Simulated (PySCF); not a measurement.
**Geometry relaxation of C6H12Si (charge +1)**

C6H12Si, charge +1, multiplicity 2, computed with PBE0-D3(BJ)/def2-SVP geometry optimisation, gas phase (PySCF 2.14.0).

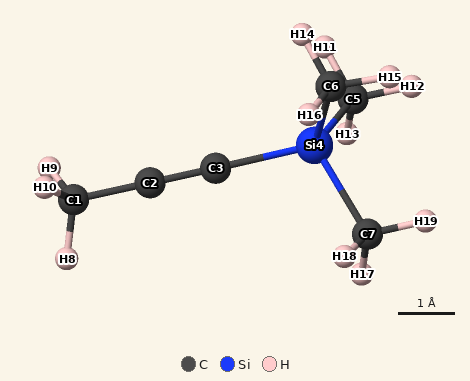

Figure 1. The starting structure (ball-and-stick view, seen at an oblique angle; atoms are numbered from 1 in the order of the input).

### The input
```
{"job": {"xc": "PBE0", "basis": "def2-SVP", "d3": "d3bj", "grid": 1, "kind": "geom"}, "charge": 1, "multiplicity": 2}
C      3.699210    -0.002554    -0.122041
C      2.278445    -0.004794    -0.085989
C      1.060169    -0.007108    -0.046602
Si    -0.777240    -0.037480    -0.043768
C     -1.530648    -1.002717    -1.484554
C     -1.394124    -0.705324     1.687239
C     -1.414786     1.795772     0.134048
H      4.056776     0.960129    -0.496018
H      4.063630    -0.791441    -0.780775
H      4.104821    -0.143826     0.881371
H     -1.210665    -2.042406    -1.478775
H     -2.618318    -0.993196    -1.444767
H     -1.232103    -0.581959    -2.442193
H     -1.074748    -1.738730     1.749667
H     -2.474934    -0.645931     1.732036
H     -0.955689    -0.131455     2.494088
H     -1.108517     2.321518    -0.763217
H     -0.982315     2.274745     1.004516
H     -2.495955     1.798380     0.211646
```

The first line tells a small driver script what to run in PySCF; the rest is the geometry in Å.

Launched with:
```bash
OMP_NUM_THREADS=1 python <driver script> task.json out
```

### Output
```
step   0  E = -524.34449744  max force = 0.055828
step   1  E = -524.35004371  max force = 0.006725
step   2  E = -524.35075264  max force = 0.004684
step   3  E = -524.35113838  max force = 0.003026
step   4  E = -524.35125117  max force = 0.002250
step   5  E = -524.35134709  max force = 0.000937
step   6  E = -524.35136413  max force = 0.000501
step   7  E = -524.35137178  max force = 0.000288
optimisation converged
```

### Trajectory as extended XYZ (Å, eV, eV/Å), 5 of the 8 frames kept, from step=0 to step=7
```
19
Properties=species:S:1:pos:R:3:forces:R:3 step=0 energy=-14268.14053
C     3.6992   -0.0026   -0.1220   -0.1246  -0.2624  -0.0391
C     2.2784   -0.0048   -0.0860    1.8543   0.0697   0.0113
C     1.0602   -0.0071   -0.0466   -2.8708  -0.0403   0.0497
Si   -0.7772   -0.0375   -0.0438   -0.5576  -0.1262  -0.1949
C    -1.5307   -1.0027   -1.4846    0.5086   0.5301   0.7020
C    -1.3941   -0.7053    1.6872    0.3977   0.1330  -0.2168
C    -1.4148    1.7958    0.1341    0.3555  -0.3561  -0.0421
H     4.0568    0.9601   -0.4960    0.1646   0.4052  -0.1242
H     4.0636   -0.7914   -0.7808    0.2017  -0.2237  -0.2441
H     4.1048   -0.1438    0.8814    0.1858   0.0224   0.3734
H    -1.2107   -2.0424   -1.4788    0.2025  -0.4411   0.0893
H    -2.6183   -0.9932   -1.4448   -0.4263   0.0994   0.1557
H    -1.2321   -0.5820   -2.4422    0.1787   0.2497  -0.3931
H    -1.0748   -1.7387    1.7497    0.2628  -0.6294  -0.1041
H    -2.4749   -0.6459    1.7320   -0.5702   0.1665  -0.2477
H    -0.9557   -0.1315    2.4941    0.2726   0.3590   0.3288
H    -1.1085    2.3215   -0.7632    0.2440   0.1998  -0.5918
H    -0.9823    2.2748    1.0045    0.2731   0.1177   0.4467
H    -2.4960    1.7984    0.2117   -0.5524  -0.2732   0.0411
19
Properties=species:S:1:pos:R:3:forces:R:3 step=2 energy=-14268.31074
C     3.6547   -0.0503   -0.0881   -0.0055  -0.0733   0.0065
C     2.2270   -0.0604   -0.0669    0.1190   0.0083   0.0181
C     0.9808   -0.0583   -0.0525   -0.0173   0.0401  -0.0981
Si   -0.8470   -0.0398   -0.0256   -0.2409   0.1925   0.1582
C    -1.5902   -0.9171   -1.4736    0.0620  -0.1578   0.0177
C    -1.2938   -0.7354    1.7065    0.0294  -0.0963  -0.1312
C    -1.3846    1.8019    0.0709    0.2080  -0.0833  -0.0292
H     4.0004    0.9359   -0.4557   -0.0083   0.0235   0.0062
H     4.0575   -0.8262   -0.7578   -0.0031   0.0086  -0.0040
H     4.0634   -0.1704    0.9301   -0.0020   0.0240   0.0018
H    -1.2881   -1.9765   -1.4984   -0.0206   0.0179  -0.0061
H    -2.6891   -0.8764   -1.4173   -0.0019   0.0115   0.0058
H    -1.2760   -0.4546   -2.4217   -0.0032   0.0241   0.0010
H    -0.9658   -1.7854    1.7360   -0.0330   0.0012   0.0303
H    -2.3902   -0.6626    1.7762    0.0002  -0.0007   0.0101
H    -0.8109   -0.1512    2.4996   -0.0063   0.0132   0.0074
H    -1.0706    2.2803   -0.8687   -0.0349   0.0296   0.0073
H    -0.9298    2.2970    0.9384   -0.0260   0.0226  -0.0069
H    -2.4812    1.7806    0.1573   -0.0158  -0.0059   0.0050
19
Properties=species:S:1:pos:R:3:forces:R:3 step=4 energy=-14268.32431
C     3.6539   -0.0404   -0.0893   -0.0373  -0.0094  -0.0070
C     2.2273   -0.0540   -0.0839    0.0359   0.0069   0.0208
C     0.9772   -0.0512   -0.0771    0.0173  -0.0248  -0.0055
Si   -0.8629   -0.0270   -0.0171   -0.1157  -0.0065   0.0891
C    -1.6026   -0.9377   -1.4489    0.0309   0.0557  -0.0427
C    -1.3182   -0.7617    1.6846    0.0807   0.0182  -0.0249
C    -1.3290    1.8193    0.0666    0.0259  -0.0471  -0.0591
H     3.9879    0.9535   -0.4515    0.0096   0.0049  -0.0041
H     4.0725   -0.8094   -0.7565    0.0015   0.0024  -0.0023
H     4.0525   -0.1465    0.9345    0.0003   0.0017   0.0046
H    -1.3059   -1.9971   -1.4603    0.0130  -0.0041   0.0164
H    -2.7012   -0.8907   -1.3872   -0.0084  -0.0027  -0.0050
H    -1.2945   -0.4825   -2.4028   -0.0194  -0.0192  -0.0179
H    -1.0168   -1.8185    1.7111   -0.0006  -0.0104   0.0043
H    -2.4141   -0.6734    1.7526   -0.0060   0.0046  -0.0038
H    -0.8388   -0.1972    2.4948   -0.0127  -0.0148   0.0254
H    -1.0300    2.3023   -0.8749   -0.0117   0.0214   0.0024
H    -0.8645    2.3185    0.9265    0.0026  -0.0030   0.0050
H    -2.4262    1.8250    0.1678   -0.0059   0.0261   0.0042
19
Properties=species:S:1:pos:R:3:forces:R:3 step=5 energy=-14268.32692
C     3.6479   -0.0420   -0.0854   -0.0046   0.0080  -0.0033
C     2.2229   -0.0558   -0.0843    0.0063   0.0068   0.0093
C     0.9712   -0.0527   -0.0823    0.0102  -0.0257   0.0127
Si   -0.8752   -0.0207   -0.0111   -0.0482  -0.0131   0.0025
C    -1.6104   -0.9353   -1.4448    0.0060   0.0403  -0.0217
C    -1.3132   -0.7724    1.6814    0.0421   0.0248  -0.0073
C    -1.3126    1.8275    0.0562   -0.0258   0.0055  -0.0093
H     3.9817    0.9534   -0.4464    0.0012  -0.0041  -0.0016
H     4.0710   -0.8090   -0.7521    0.0003  -0.0023  -0.0006
H     4.0435   -0.1439    0.9402    0.0015  -0.0030  -0.0006
H    -1.3094   -1.9938   -1.4444   -0.0002  -0.0055   0.0023
H    -2.7096   -0.8929   -1.3826    0.0006  -0.0102   0.0016
H    -1.3092   -0.4899   -2.4054    0.0027  -0.0048   0.0048
H    -1.0191   -1.8316    1.6992   -0.0022  -0.0032  -0.0012
H    -2.4093   -0.6825    1.7545   -0.0034  -0.0064   0.0081
H    -0.8357   -0.2230    2.5034   -0.0053  -0.0056   0.0030
H    -1.0200    2.3126   -0.8861    0.0070  -0.0062  -0.0019
H    -0.8384    2.3263    0.9116    0.0061  -0.0021   0.0009
H    -2.4093    1.8570    0.1671    0.0057   0.0066   0.0024
19
Properties=species:S:1:pos:R:3:forces:R:3 step=7 energy=-14268.32759
C     3.6425   -0.0504   -0.0826    0.0053  -0.0011  -0.0009
C     2.2177   -0.0615   -0.0788   -0.0007   0.0007   0.0017
C     0.9655   -0.0571   -0.0790   -0.0011  -0.0026   0.0006
Si   -0.8837   -0.0172   -0.0088   -0.0070   0.0148  -0.0115
C    -1.6145   -0.9266   -1.4481   -0.0002  -0.0134   0.0055
C    -1.3023   -0.7728    1.6843   -0.0064  -0.0088   0.0015
C    -1.3144    1.8320    0.0510    0.0016   0.0011   0.0093
H     3.9782    0.9438   -0.4450   -0.0016  -0.0009  -0.0002
H     4.0624   -0.8187   -0.7500   -0.0008  -0.0009   0.0004
H     4.0405   -0.1529    0.9421   -0.0001   0.0002  -0.0008
H    -1.3108   -1.9847   -1.4484   -0.0019   0.0021  -0.0043
H    -2.7140   -0.8897   -1.3887    0.0011   0.0010  -0.0005
H    -1.3112   -0.4791   -2.4068    0.0035   0.0062   0.0027
H    -1.0058   -1.8316    1.6970    0.0001   0.0018   0.0012
H    -2.3982   -0.6896    1.7715    0.0009  -0.0013   0.0029
H    -0.8206   -0.2267    2.5060    0.0040   0.0040  -0.0043
H    -1.0205    2.3105   -0.8943    0.0015  -0.0031  -0.0010
H    -0.8338    2.3318    0.9023    0.0009   0.0022  -0.0024
H    -2.4102    1.8719    0.1652    0.0009  -0.0017  -0.0001
```

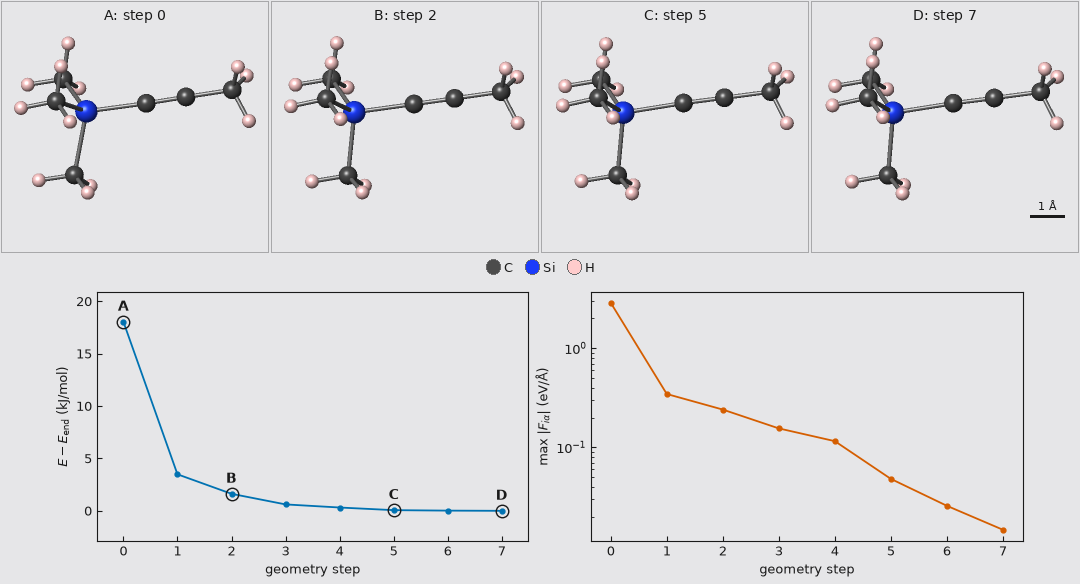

Figure 2. Frames of the relaxation (ball-and-stick view, seen at an oblique angle) above the curves, on which the letters mark them (steps are counted from 0).

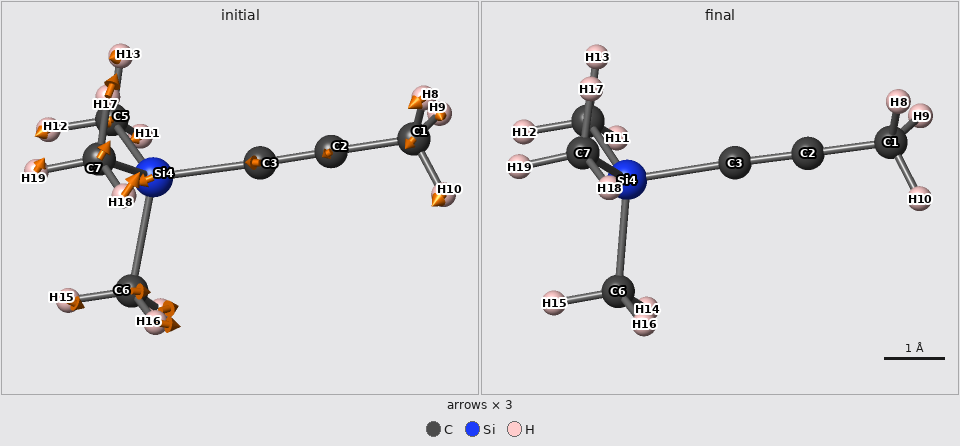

Figure 3. Before (left) and after (right) the relaxation, at one scale (ball-and-stick view, seen at an oblique angle). The orange arrows give the displacements, magnified 3 times. The largest moves after the best rigid fit, 0.17 Å, are those of H16 and H18. By element the largest moves are H 0.17 Å, C 0.13 Å, Si 0.11 Å. Among the contacts that change: Si4–C6 1.955 → 1.901 Å, Si4–C7 1.949 → 1.900 Å, Si4–C5 1.891 → 1.853 Å, C2–C3 1.219 → 1.252 Å. Among the angles that change: C6–Si4–C7 97.9° → 108.0°, C3–Si4–C6 108.8° → 104.2°, Si4–C6–H15 109.4° → 105.0°. The energy falls by 18.0 kJ/mol in 7 geometry steps. Largest force component: 2.9 eV/Å at the start, 0.015 eV/Å at the end. (Atoms are counted from 1 in the order of the input.)

### Summary

| quantity | value |
| --- | --- |
| outcome | converged |
| total energy | −524.351372 hartree |
| ⟨S²⟩ | 0.754 |
| point group | C1 |
| hardware | 1 CPU thread, shared host |
| wall time | 2.4 min |
| peak memory | 0.67 GiB |

Hardware used: one thread of Arm Neoverse V2. The machine was shared with other jobs.
